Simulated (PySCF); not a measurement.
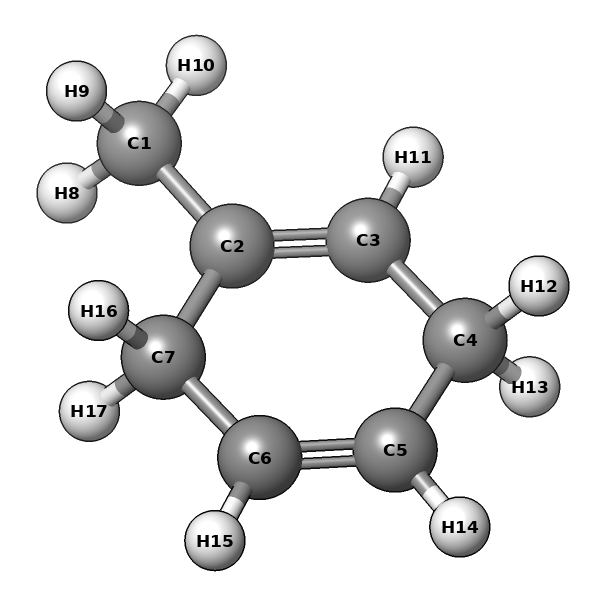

The atoms are numbered. The geometry was computed by an optimisation with PBE0-D3(BJ)/def2-SVP. No frequency run is at hand to confirm it as a minimum.

Give the bond lengths. Leave out bonds to hydrogen.

```
 bond  length (Å)   order
C1–C2       1.497  single
C2–C3       1.340  double
C2–C7       1.504  single
C3–C4       1.496  single
C4–C5       1.496  single
C5–C6       1.335  double
C6–C7       1.496  single
```

Timing: the PBE0-D3(BJ)/def2-SVP geometry optimisation behind this (17 atoms in its input) needed 33 s (wall time) on one thread (processor not recorded).
